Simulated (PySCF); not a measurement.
# C₄H₉F: excited-state calculation

System: C₄H₉F (1-fluorobutane), SMILES CCCCF.
Method: TDDFT CAM-B3LYP/def2-SVPD, vertical, gas phase, core orbitals frozen in the response (PySCF 2.14.0).

The geometry comes from this level: PBE0-D3(BJ)/def2-SVP.

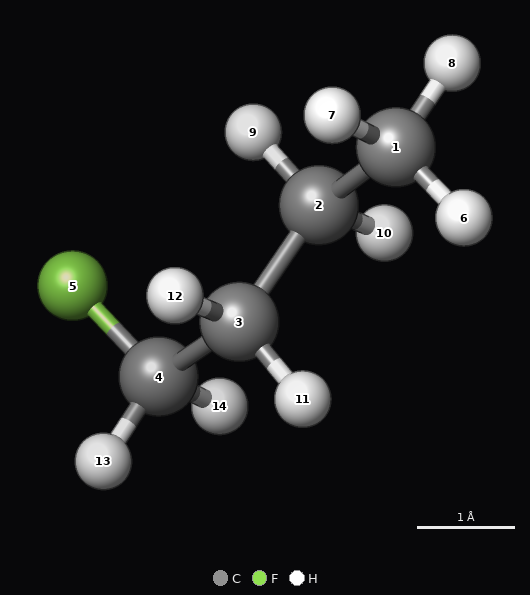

The structure as given in the input (ball-and-stick view, seen at a tilt; atoms are numbered from 1 in the order of the input). Bond lengths as drawn: C–C 1.51 to 1.52 Å, C–F 1.38 Å and C–H 1.10 to 1.11 Å.

### Input file
```
{"job": {"kind": "uv", "xc": "CAM-B3LYP", "basis": "def2-SVPD", "ip": true}, "charge": 0, "multiplicity": 1}
C     -1.950061    -0.052571    -0.094896
C     -0.551212    -0.213535     0.476856
C      0.548058     0.155274    -0.509849
C      1.937905     0.049643     0.070454
F      2.075752     0.899583     1.144294
H     -2.097740    -0.688123    -0.983157
H     -2.137822     0.988822    -0.402184
H     -2.721651    -0.325310     0.640646
H     -0.435701     0.412509     1.376468
H     -0.401272    -1.255505     0.812126
H      0.496379    -0.493657    -1.402114
H      0.395333     1.187938    -0.869889
H      2.702508     0.314836    -0.679862
H      2.141946    -0.978319     0.421010
```

The first line tells a small driver script what to run in PySCF; the rest is the geometry in Å.

Run on 1 CPU thread, shared host.

### What the program printed
```
coarse grid: 11016 points
cycle   1  E = -257.3030960452  dE =  3.425e-01  |g| = 4.701e-01  |ddm| = 4.527e+00
cycle   2  E = -257.2959596962  dE =  7.136e-03  |g| = 5.618e-01  |ddm| = 9.400e-01
cycle   3  E = -257.3473294033  dE = -5.137e-02  |g| = 4.678e-02  |ddm| = 4.397e-01
cycle   4  E = -257.3476476396  dE = -3.182e-04  |g| = 2.207e-02  |ddm| = 6.912e-02
cycle   5  E = -257.3477591705  dE = -1.115e-04  |g| = 3.893e-03  |ddm| = 3.010e-02
cycle   6  E = -257.3477628472  dE = -3.677e-06  |g| = 5.191e-04  |ddm| = 6.391e-03
final grid: 104784 points
cycle   7  E = -257.3927030091  dE = -3.075e-05  |g| = 4.056e-03  |ddm| = 6.054e-02
cycle   8  E = -257.3927026810  dE =  3.280e-07  |g| = 4.537e-03  |ddm| = 1.063e-02
cycle   9  E = -257.3927065264  dE = -3.845e-06  |g| = 4.206e-04  |ddm| = 3.844e-03
cycle  10  E = -257.3927065544  dE = -2.801e-08  |g| = 1.718e-04  |ddm| = 5.795e-04
cycle  11  E = -257.3927065610  dE = -6.514e-09  |g| = 1.930e-05  |ddm| = 2.504e-04
cycle  12  E = -257.3927065611  dE = -9.948e-11  |g| = 8.208e-06  |ddm| = 4.265e-05
```

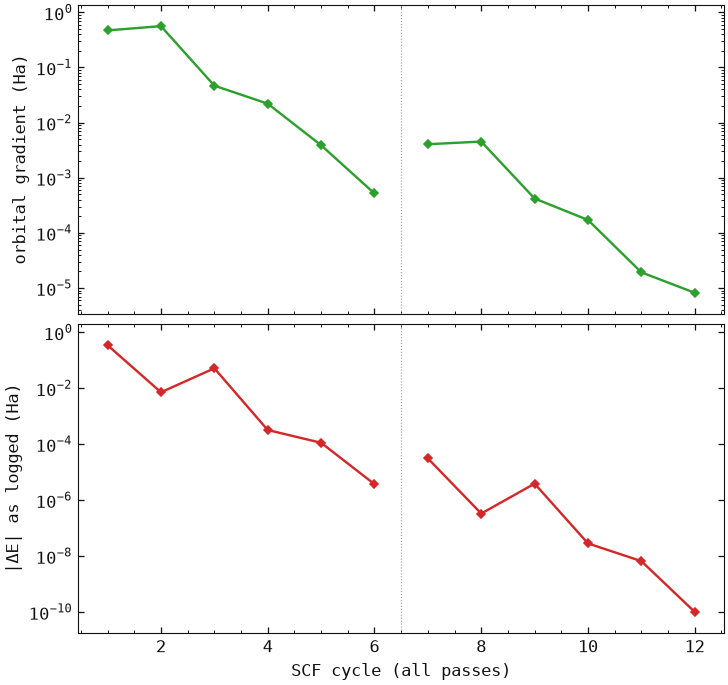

Convergence of the self-consistent field: orbital gradient and size of the energy change against the SCF cycle. The dotted line marks the change from a coarse to the final integration grid. The first 6 cycles use a coarse grid, the final grid takes over at cycle 7, and the field converges after 12 cycles in all.

```
converged SCF energy = -257.3927065611

Static polarisability (au): isotropic 52.366, principal 48.212 49.891 58.997

Singlet excitations
state   eV       nm        f      main configurations
  1   8.9255    138.9   0.00638   H->L 0.80, H->L+1 0.09
  2   9.0119    137.6   0.00538   H-1->L 0.79
  3   9.1825    135.0   0.00996   H-2->L 0.65, H-1->L+1 0.11
  4   9.3670    132.4   0.04526   H->L+1 0.56, H-3->L 0.20
  5   9.6447    128.6   0.00266   H->L+2 0.39, H-1->L+1 0.23
  6   9.6856    128.0   0.04331   H-1->L+1 0.24, H->L+2 0.18, H-2->L 0.12
  7   9.7106    127.7   0.02578   H-2->L+1 0.37, H-1->L+2 0.13, H-4->L 0.10
  8   9.8243    126.2   0.07204   H-1->L+2 0.56, H-2->L+1 0.16
  9   9.8998    125.2   0.08632   H-2->L+2 0.64, H-1->L+2 0.09
 10   9.9306    124.9   0.04419   H->L+3 0.57, H->L+2 0.21

Triplet excitations (Tamm-Dancoff, eV): 8.6713 8.7395 8.9136 9.0614
Vertical ionisation energy (delta-SCF) = 11.5198 eV
```

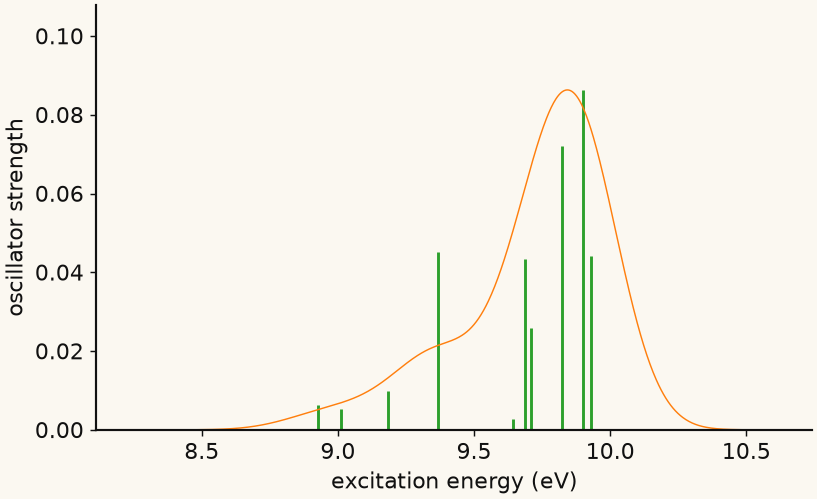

Computed excitations as sticks (degenerate states added up, dark ones marked on the axis), with a Gaussian envelope of 0.35 eV full width at half maximum, scaled to the tallest. Of the 10 states the lowest lies at 8.93 eV (f = 0.006); the strongest line is at 9.90 eV, or 125 nm (f = 0.086).

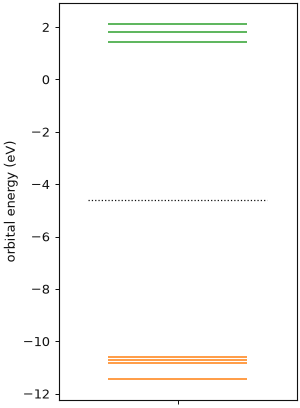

Orbital energies near the frontier; the dotted line parts filled from empty levels, and levels within 0.02 eV of each other stand side by side. Highest filled −10.59 eV, lowest empty 1.42 eV, 12.01 eV apart.

### Summary

| quantity | value |
| --- | --- |
| outcome | converged |
| total energy | −257.392707 hartree |
| HOMO | −10.59 eV |
| LUMO | 1.42 eV |
| dipole moment | 1.84 D |
| mean polarisability | 52.37 a.u. |
| vertical ionisation energy | 11.52 eV |
| lowest singlet excitation | 8.93 eV |
| wall time | 2.3 min |
| peak memory | 0.79 GiB |
